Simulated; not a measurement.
# CH7AlSi: molecular dynamics, part 2 of 2

Aim: follow the molecule's vibrations and see whether its bonds hold. The start is relaxed first. Runs: 266 steps of 0.25 fs at constant energy (fourth-order Milne integrator), with velocities drawn for 300 K; 266 steps of 0.5 fs under a Langevin thermostat at 200 K; 266 steps of 1 fs under a Nosé-Hoover thermostat at 1000 K. SMILES of the start: [CH3][AlH][SiH3].

RKS PBE0/STO-3G. The steps go on from the part before.

**10. The trajectory**

The trajectory, every 14 steps (energies from step 0):

| time (fs) | T (K) | potential energy change (meV/atom) |
| --- | --- | --- |
| 0.0 | 180 | 0.0 |
| 7.0 | 124 | 7.1 |
| 14.0 | 151 | 7.5 |
| 21.0 | 175 | 7.5 |
| 28.0 | 156 | 14.0 |
| 35.0 | 201 | 10.5 |
| 42.0 | 140 | 17.2 |
| 49.0 | 155 | 12.8 |
| 56.0 | 118 | 14.1 |
| 63.0 | 123 | 14.8 |
| 70.0 | 120 | 15.1 |
| 77.0 | 147 | 10.3 |
| 84.0 | 188 | 12.1 |
| 91.0 | 191 | 19.1 |
| 98.0 | 219 | 18.3 |
| 105.0 | 298 | 12.2 |
| 112.0 | 166 | 22.9 |
| 119.0 | 211 | 14.3 |
| 126.0 | 144 | 22.2 |
| 133.0 | 157 | 19.5 |

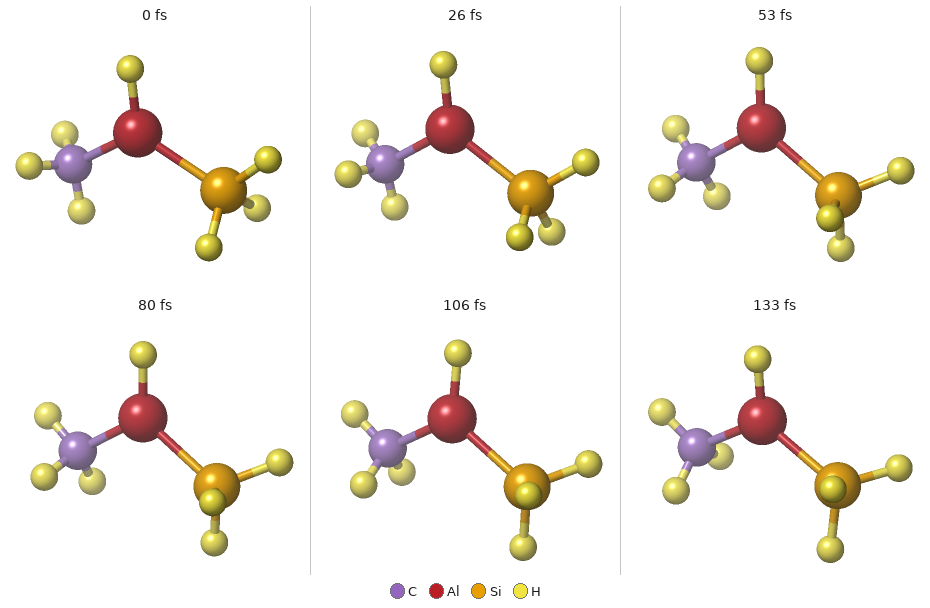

The system at six times, viewed from a chosen angle. Sticks join atoms within a bonding distance in each frame.

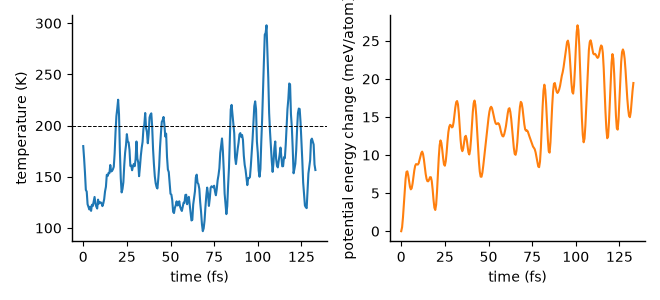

Traces against time; each panel has its own scale. The dashed line is the set temperature.

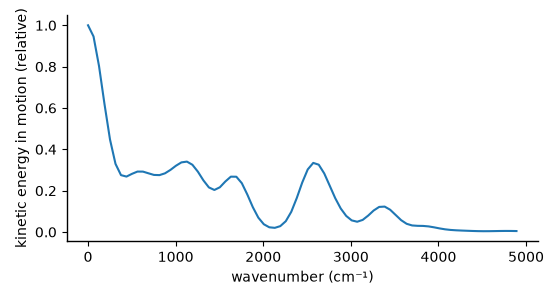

Power spectrum of the mass-weighted velocities; a run of 133 fs resolves no finer than about 500 cm⁻¹.

**11. Snapshots as a file**

Extended XYZ, with forces in eV/Å:

```xyz
10
time_fs=16.5 T=156 dE=0.0709
C    -1.338    0.938   -0.752    0.600   -0.116   -0.305
Al    0.441    0.239   -0.697   -0.770   -0.076    0.968
Si    1.076   -1.007    1.111    0.230    0.041    0.355
H    -1.790    0.717   -1.711   -0.215    0.065   -0.532
H    -1.997    0.517   -0.017   -0.441   -0.321    0.721
H    -1.368    2.018   -0.625    0.049    0.299   -0.027
H     1.355    0.594   -1.770    0.735    0.238   -0.898
H     0.113   -2.055    1.409    0.153    0.145    0.069
H     1.151   -0.146    2.304    0.008   -0.497   -0.448
H     2.369   -1.678    0.985   -0.349    0.221    0.099
10
time_fs=33.0 T=171 dE=0.1547
C    -1.321    0.911   -0.738   -0.914    0.239    0.986
Al    0.461    0.231   -0.719   -0.143   -0.343    0.114
Si    1.051   -0.958    1.159   -0.228   -0.469   -0.341
H    -1.832    0.895   -1.719    0.402    0.530    0.350
H    -2.061    0.458   -0.019    1.070    0.145   -0.670
H    -1.195    1.956   -0.350   -0.478   -0.518   -0.851
H     1.403    0.534   -1.866   -0.179   -0.059    0.255
H    -0.024   -1.760    1.741    0.295    0.128   -0.322
H     1.483   -0.152    2.248    0.206    0.535    0.440
H     2.168   -1.839    0.915   -0.032   -0.189    0.039
10
time_fs=50.0 T=133 dE=0.1486
C    -1.277    0.948   -0.733   -0.703   -1.165    0.143
Al    0.471    0.231   -0.729    1.032    0.036   -0.559
Si    1.052   -0.887    1.191    0.724    0.346   -0.106
H    -1.700    0.949   -1.749    0.038    0.780    0.338
H    -1.917    0.238   -0.172    0.164    0.414   -0.093
H    -1.356    1.904   -0.203   -0.159    0.111   -0.553
H     1.397    0.442   -1.953   -0.540   -0.199    0.814
H    -0.088   -1.416    1.890   -0.086   -0.013    0.207
H     1.779    0.004    2.094   -0.390   -0.188   -0.083
H     1.976   -1.985    1.029   -0.080   -0.123   -0.107
10
time_fs=66.5 T=138 dE=0.1167
C    -1.304    0.922   -0.767    0.546    0.096    0.049
Al    0.473    0.233   -0.730   -0.564   -0.551    0.483
Si    1.073   -0.826    1.204   -0.157   -0.088    0.083
H    -1.689    1.118   -1.761   -0.218   -0.005   -0.362
H    -2.015    0.314   -0.223   -0.288   -0.431    0.040
H    -1.302    1.870   -0.242   -0.028    0.591    0.165
H     1.391    0.377   -1.872    0.413    0.163   -0.550
H    -0.039   -1.115    2.061   -0.420   -0.203   -0.013
H     1.754    0.140    2.010    0.625    0.129    0.218
H     1.837   -2.061    1.179    0.091    0.300   -0.112
10
time_fs=83.0 T=142 dE=0.1679
C    -1.304    0.915   -0.816   -1.319    0.374   -1.002
Al    0.465    0.225   -0.749   -0.523    0.148    1.413
Si    1.099   -0.755    1.224   -0.437   -0.205    0.343
H    -1.637    1.220   -1.841    0.305   -0.568    0.709
H    -2.068    0.208   -0.426    0.472    0.366   -0.266
H    -1.446    1.842   -0.242    0.333   -0.221    0.264
H     1.429    0.477   -1.802    0.739    0.125   -1.057
H    -0.070   -1.084    2.076    0.854    0.079   -0.399
H     2.039   -0.014    2.030   -0.231    0.407    0.077
H     1.879   -1.943    1.020   -0.195   -0.506   -0.082
10
time_fs=100.0 T=173 dE=0.2390
C    -1.317    0.904   -0.880   -0.975    1.399   -0.291
Al    0.477    0.268   -0.741    0.711    0.161   -0.976
Si    1.139   -0.711    1.244    0.413    0.021   -0.909
H    -1.680    1.364   -1.834    0.709   -0.834    0.398
H    -2.068    0.141   -0.605    0.265    0.348    0.103
H    -1.440    1.770   -0.183   -0.002   -0.891    0.004
H     1.425    0.405   -1.983   -0.714   -0.145    1.127
H     0.089   -1.047    2.116   -0.963    0.082    0.685
H     2.097    0.025    2.058    0.022   -0.313   -0.282
H     1.607   -2.041    0.907    0.534    0.174    0.141
10
time_fs=116.5 T=198 dE=0.1855
C    -1.333    0.930   -0.904    1.575   -0.102    0.264
Al    0.489    0.318   -0.727   -0.014   -0.553   -1.022
Si    1.141   -0.695    1.214    0.193   -0.520   -0.189
H    -1.472    1.407   -1.843   -0.221    0.486   -1.404
H    -2.036    0.110   -0.859   -0.427   -0.188    0.419
H    -1.547    1.702   -0.178   -0.489   -0.039    0.684
H     1.424    0.288   -1.965   -0.589    0.221    0.843
H     0.111   -0.789    2.221   -0.033   -0.213   -0.004
H     2.161    0.075    1.820    0.568    0.623    0.461
H     1.818   -1.988    1.080   -0.562    0.285   -0.052
10
time_fs=133.0 T=157 dE=0.1947
C    -1.331    0.976   -0.930    0.019   -1.046    0.309
Al    0.455    0.329   -0.720   -0.922    0.291    0.606
Si    1.137   -0.685    1.187   -0.417    1.143    1.259
H    -1.496    1.510   -1.871   -0.058    0.214    0.212
H    -1.952    0.051   -0.972   -0.069    0.847    0.199
H    -1.642    1.585   -0.058   -0.144   -0.296   -0.635
H     1.399    0.653   -1.762    1.040    0.161   -1.104
H     0.069   -0.776    2.217    0.781    0.089   -0.602
H     2.216    0.167    1.749   -0.626   -0.701   -0.155
H     1.645   -2.000    1.051    0.396   -0.701   -0.090
```

On run 2: Against a set 200 K the second half averages 172 K with a spread of 38 K; 18 meV/atom has gone into potential energy, and a thermostat that acts over some 100 fs has not made it up in 133 fs. The bonding pattern survives the run.

**12. Run 3**

266 steps of 1 fs under a Nosé-Hoover thermostat at 1000 K, starting from the last frame of an earlier run, with new velocities. H is given a mass of 2.014 u.

input.yaml reads:

```yaml
crystal:
  periodic: [false, false, false]
  atoms:
    - { symbol: C, position_ang: [-1.331002, 0.976421, -0.930537] }
    - { symbol: Al, position_ang: [0.454667, 0.328526, -0.720404] }
    - { symbol: Si, position_ang: [1.136681, -0.684776, 1.186948] }
    - { symbol: H, position_ang: [-1.496376, 1.509755, -1.870799] }
    - { symbol: H, position_ang: [-1.951686, 0.051219, -0.972424] }
    - { symbol: H, position_ang: [-1.642058, 1.584873, -0.058439] }
    - { symbol: H, position_ang: [1.398663, 0.652898, -1.762509] }
    - { symbol: H, position_ang: [0.069363, -0.775894, 2.217035] }
    - { symbol: H, position_ang: [2.216282, 0.166481, 1.749268] }
    - { symbol: H, position_ang: [1.645402, -1.999514, 1.051276] }
basis:
  gaussian: { orbitals: STO-3G }
hamiltonian:
  xc: pbe0
md:
  timestep: 1.0
  n_steps: 266
  ensemble: nvt_nose_hoover
  temperature: 1000.0
  initial_velocities: maxwell_boltzmann
  seed: 158087
  nose_hoover: { tau: 100.0, chain_length: 1 }
  masses: [{ species: H, mass: 2.014 }]
```

Command:

```
dft run input.yaml --threads 1 --pin off --max-ram 2048MiB --backend cpu --events-out ev --progress --plain --runs-dir out
```

Output, shortened:

```text
Warning: RAYON_NUM_THREADS=1 ignored (pool sized by the plan → 1); use --threads N
[...]
Functional definition: PBE0
[...]
390 factors; integrals over basis functions are off by at most 1.2e-5 eV
[...]
mean field -15434.51984582 eV, -567.2081424407 hartree, gradient 7.0e-5 eV, S^2 0.000000; 0 other end points of the search recorded, 0 dependent functions left out
[...]
reference -15434.51986285 eV, -567.2081430664 hartree; 20, 20 occupied and 10, 10 virtual orbitals, 390 factors
[...]
md step    60: t =    60.00 fs  T =   807.4 K  F+E_penalty+E_count = -15434.24116426 eV  E_kin = 0.834911 eV  conserved = -15433.48386194 eV  (22 SCF iters)
[...]
md step    78: t =    78.00 fs  T =   808.2 K  F+E_penalty+E_count = -15434.18593712 eV  E_kin = 0.835752 eV  conserved = -15433.48382739 eV  (22 SCF iters)
md step    79: t =    79.00 fs  T =   799.2 K  F+E_penalty+E_count = -15434.17061717 eV  E_kin = 0.826457 eV  conserved = -15433.48243300 eV  (22 SCF iters)
```

**13. More of the same log: dynamics from the last frame of an earlier run**

The log, continued, shortened:

```text
md step    80: t =    80.00 fs  T =   757.9 K  F+E_penalty+E_count = -15434.12182409 eV  E_kin = 0.783691 eV  conserved = -15433.48092443 eV  (22 SCF iters)
[...]
md step   106: t =   106.00 fs  T =   929.8 K  F+E_penalty+E_count = -15434.17464962 eV  E_kin = 0.961531 eV  conserved = -15433.48444054 eV  (22 SCF iters)
[...]
md step   132: t =   132.00 fs  T =   784.8 K  F+E_penalty+E_count = -15433.85305452 eV  E_kin = 0.811587 eV  conserved = -15433.48323543 eV  (24 SCF iters)
[...]
md step   158: t =   158.00 fs  T =  1013.8 K  F+E_penalty+E_count = -15433.91911827 eV  E_kin = 1.048340 eV  conserved = -15433.47891283 eV  (23 SCF iters)
[...]
md step   182: t =   182.00 fs  T =  1208.3 K  F+E_penalty+E_count = -15433.88928228 eV  E_kin = 1.249445 eV  conserved = -15433.47549186 eV  (22 SCF iters)
md step   183: t =   183.00 fs  T =  1159.2 K  F+E_penalty+E_count = -15433.82690933 eV  E_kin = 1.198736 eV  conserved = -15433.47417555 eV  (22 SCF iters)
```

**14. The output, continued: dynamics from the last frame of an earlier run**

The log, continued, shortened:

```text
md step   184: t =   184.00 fs  T =  1131.2 K  F+E_penalty+E_count = -15433.78930252 eV  E_kin = 1.169742 eV  conserved = -15433.47553411 eV  (20 SCF iters)
[...]
md step   204: t =   204.00 fs  T =  1590.0 K  F+E_penalty+E_count = -15434.08872207 eV  E_kin = 1.644235 eV  conserved = -15433.48022290 eV  (23 SCF iters)
[...]
Atom 6 at     1.695067     1.381036    -1.649550 Å, force    -1.831601    -1.577312     1.378860 eV/Å
Atom 7 at     0.113831    -1.742409     0.747201 Å, force    -0.997856    -1.319473    -0.883706 eV/Å
Atom 8 at     0.516348    -0.820235     2.593963 Å, force     1.380378     1.171615    -2.482697 eV/Å
Atom 9 at     2.249976    -1.521203     0.948439 Å, force    -0.278632     0.601571     0.458984 eV/Å
Dipole moment:     0.020031     0.206287    -0.239586 e Å
```

Wall time 6.4 min (1 thread of Arm Neoverse V1, shared host); peak memory 0.086 GiB.

**15. Frames and traces**

The trajectory, every 20 steps (energies from step 0):

| time (fs) | T (K) | potential energy change (meV/atom) | conserved energy change (meV/atom) |
| --- | --- | --- | --- |
| 0.0 | 1000 | 0.0 | 0.00 |
| 20.0 | 739 | 27.8 | 0.19 |
| 40.0 | 735 | 31.0 | 0.64 |
| 60.0 | 807 | 27.9 | 0.19 |
| 80.0 | 758 | 39.8 | 0.48 |
| 100.0 | 679 | 57.8 | 0.88 |
| 120.0 | 922 | 45.4 | 0.86 |
| 140.0 | 870 | 62.4 | 0.45 |
| 160.0 | 1271 | 35.3 | 0.42 |
| 180.0 | 1286 | 52.3 | 0.57 |
| 200.0 | 1284 | 70.3 | 1.15 |
| 220.0 | 1358 | 83.9 | 1.14 |
| 240.0 | 1562 | 82.6 | 0.98 |
| 260.0 | 1310 | 122.9 | 1.27 |
| 266.0 | 1261 | 131.7 | 1.59 |

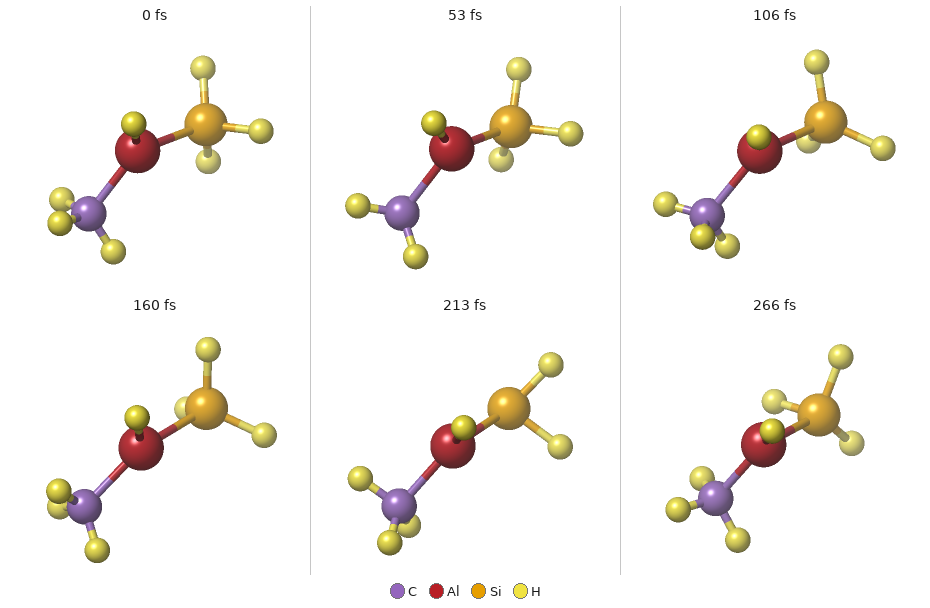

The system at six times, viewed from a free direction. Sticks join atoms within a bonding distance in each frame.

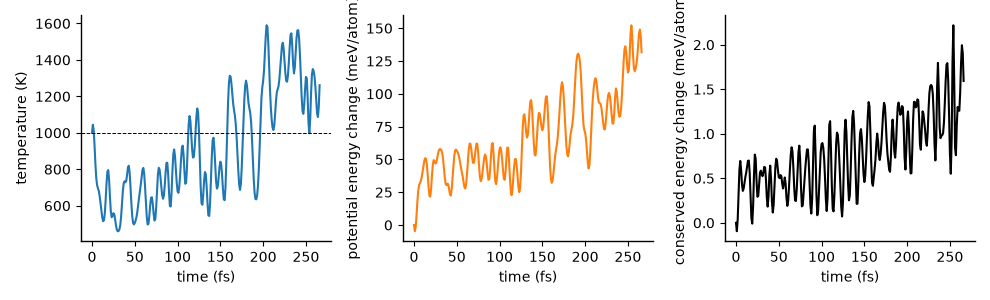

Time series of the run, each on its own scale. The dashed line is the set temperature.

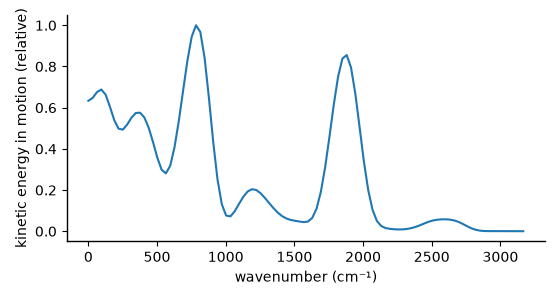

Power spectrum of the mass-weighted velocities; a run of 266 fs resolves no finer than about 250 cm⁻¹.

Maxima of the velocity power spectrum (cm⁻¹, relative height; resolution about 250 cm⁻¹): 380 (58), 780 (100), 1880 (86).

**16. Snapshots as a file**

Positions (Å) and forces (eV/Å):

```xyz
10
time_fs=33.0 T=493 dE=0.5488
C    -1.284    0.849   -0.819   -1.162    1.515   -1.870
Al    0.498    0.427   -0.814    1.163   -1.532    3.189
Si    1.120   -0.664    1.217   -2.420    0.246    0.062
H    -1.642    1.066   -1.849   -0.134   -0.502    0.639
H    -1.926    0.134   -0.336   -0.452   -0.509    0.179
H    -1.417    1.795   -0.310   -0.184    0.419    0.553
H     1.364    0.421   -1.956    0.993    0.261   -1.435
H    -0.189   -0.976    1.978    1.740    0.470   -1.024
H     1.967   -0.103    2.311   -0.124   -0.680   -1.101
H     1.451   -1.990    0.679    0.581    0.311    0.806
10
time_fs=66.0 T=501 dE=0.6186
C    -1.303    0.881   -0.747   -0.873    1.471    0.225
Al    0.567    0.419   -0.781    0.237   -0.486   -0.064
Si    1.060   -0.735    1.138   -1.693    0.619    1.397
H    -1.762    0.615   -1.682   -0.393   -0.681   -0.920
H    -1.957    0.439    0.039    0.954   -0.097   -0.377
H    -1.575    1.962   -0.709    0.775   -0.414    0.208
H     1.660    0.741   -1.859   -1.189   -0.074    0.785
H    -0.200   -0.849    2.069    2.016   -0.125   -1.621
H     1.747    0.414    1.804    0.273   -1.416    0.018
H     1.730   -2.068    1.095   -0.106    1.202    0.350
10
time_fs=100.0 T=679 dE=0.5785
C    -1.343    0.985   -0.949   -0.164   -1.088    1.052
Al    0.507    0.349   -0.706   -0.541    2.741   -2.175
Si    1.123   -0.733    1.179   -0.972   -1.988    1.383
H    -2.136    0.417   -1.484    0.995    0.253   -0.192
H    -1.772    1.051    0.058    0.015    0.083    0.239
H    -1.347    2.016   -1.298    0.054    0.133   -0.509
H     1.403    1.200   -1.742   -0.603   -1.507    1.340
H    -0.146   -1.327    1.897    2.185    0.996   -1.073
H     1.841    0.111    2.180   -0.413   -0.748   -0.781
H     1.949   -1.930    0.780   -0.556    1.125    0.717
10
time_fs=133.0 T=773 dE=0.6855
C    -1.354    1.085   -1.086    0.858   -0.246    0.706
Al    0.408    0.505   -0.552    0.451   -0.699   -2.374
Si    1.162   -0.807    1.137   -0.008   -1.925    2.321
H    -1.789    0.075   -1.121   -0.512    0.160   -0.625
H    -1.912    1.593   -0.294   -0.124    0.384   -0.354
H    -1.428    1.597   -2.078   -0.042   -0.532    1.092
H     1.325    0.214   -1.778   -0.470    0.690    0.813
H     0.241   -1.730    1.935    0.743    1.251   -1.131
H     1.914   -0.176    2.172   -0.340    1.045    0.603
H     2.297   -1.686    0.890   -0.554   -0.128   -1.051
10
time_fs=166.0 T=1123 dE=0.5768
C    -1.382    1.083   -1.040    1.493   -0.797    0.040
Al    0.374    0.409   -0.599   -1.671    0.083    2.007
Si    1.192   -0.789    1.170   -0.854   -2.282   -1.642
H    -2.221    0.415   -0.912   -0.590    0.036    0.853
H    -1.535    2.107   -0.642   -0.252   -0.699   -0.504
H    -1.238    1.067   -2.114   -0.385    1.044   -0.703
H     1.368    0.960   -1.437    1.705    0.761   -1.589
H     0.285   -1.824    1.673    0.253    0.384   -0.092
H     1.812   -0.276    2.264    0.463    1.848    2.320
H     2.372   -1.524    0.784   -0.162   -0.377   -0.690
10
time_fs=200.0 T=1284 dE=0.7027
C    -1.338    1.023   -1.028   -1.607   -0.797    0.907
Al    0.443    0.440   -0.628   -1.379   -1.431    0.863
Si    1.162   -0.862    1.158   -1.438   -1.633   -4.070
H    -2.083    0.679   -0.239    1.169    1.030   -0.588
H    -1.238    2.122   -1.034   -0.536   -0.184    0.336
H    -1.913    0.778   -1.935    0.945   -0.135   -0.279
H     1.399    1.343   -1.179    1.567    1.033   -0.926
H     0.251   -1.842    1.683    0.157   -0.182    0.195
H     1.212    0.198    1.953    0.639    2.623    3.143
H     2.452   -1.381    0.847    0.483   -0.325    0.419
10
time_fs=233.0 T=1546 dE=0.7739
C    -1.301    0.854   -0.789   -0.662    1.903   -2.666
Al    0.557    0.637   -0.660    2.021   -2.609   -0.230
Si    1.067   -0.843    1.118   -0.803    1.718   -3.168
H    -1.882    1.019    0.098   -0.278   -0.287    0.853
H    -1.575    1.694   -1.471    0.247   -0.203    0.603
H    -1.711    0.017   -1.364    0.011   -0.515    0.535
H     1.633    0.653   -1.850   -1.448    0.655    1.238
H     0.104   -1.862    1.188   -0.736   -0.892    0.004
H     0.787   -0.041    2.215    0.667    0.441    2.001
H     2.302   -1.477    0.847    0.981   -0.211    0.830
10
time_fs=266.0 T=1261 dE=1.3171
C    -1.256    0.785   -0.716   -0.422    1.070   -0.508
Al    0.590    0.564   -0.715    2.727    2.578   -0.861
Si    1.014   -0.729    1.080    0.483   -1.504    2.928
H    -1.543    1.591   -0.004    0.010   -1.278    0.247
H    -1.711    1.128   -1.627   -0.195   -0.013   -0.993
H    -1.633   -0.216   -0.518   -0.875    0.271    0.716
H     1.695    1.381   -1.650   -1.832   -1.577    1.379
H     0.114   -1.742    0.747   -0.998   -1.319   -0.884
H     0.516   -0.820    2.594    1.380    1.172   -2.483
H     2.250   -1.521    0.948   -0.279    0.602    0.459
```

On run 3: Against a set 1000 K the second half averages 1108 K with a spread of 276 K. The conserved energy strays from its start by at most 2.22 meV/atom, 2.4 % of the mean kinetic energy, fair for a step of 1 fs. The bonds all hold.

**17. What came out**

This closing draws on all 2 parts.

```
                                     quantity                                    value
                      relaxation of the start                  3 moves, 0.409 eV lower
                                run 1: length                     266 steps of 0.25 fs
      run 1: temperature, first and last step                            300 and 197 K
              run 1: temperature, second half             mean 165 K, from 82 to 227 K
         run 1: potential energy, second half  +14 meV/atom from this run's first step
    run 1: largest change of the total energy                            0.00 meV/atom
                run 1: bonds formed or broken                                        0
                                run 2: length                      266 steps of 0.5 fs
      run 2: temperature, first and last step                            180 and 157 K
              run 2: temperature, second half             mean 172 K, from 97 to 298 K
         run 2: potential energy, second half  +18 meV/atom from this run's first step
                run 2: bonds formed or broken                                        0
                                run 3: length                        266 steps of 1 fs
      run 3: temperature, first and last step                          1000 and 1261 K
              run 3: temperature, second half          mean 1108 K, from 544 to 1590 K
         run 3: potential energy, second half  +90 meV/atom from this run's first step
run 3: largest change of the conserved energy                            2.22 meV/atom
                run 3: bonds formed or broken                                        0
```

In words: Mean temperatures of the second halves: 165 K, 172 K, 1108 K. No bond formed or broke in any run. Averages from a run of 266 fs with 10 atoms are rough. The nuclei move classically, without zero-point motion, which matters most for hydrogen. The basis is very small, so the numbers are rough.
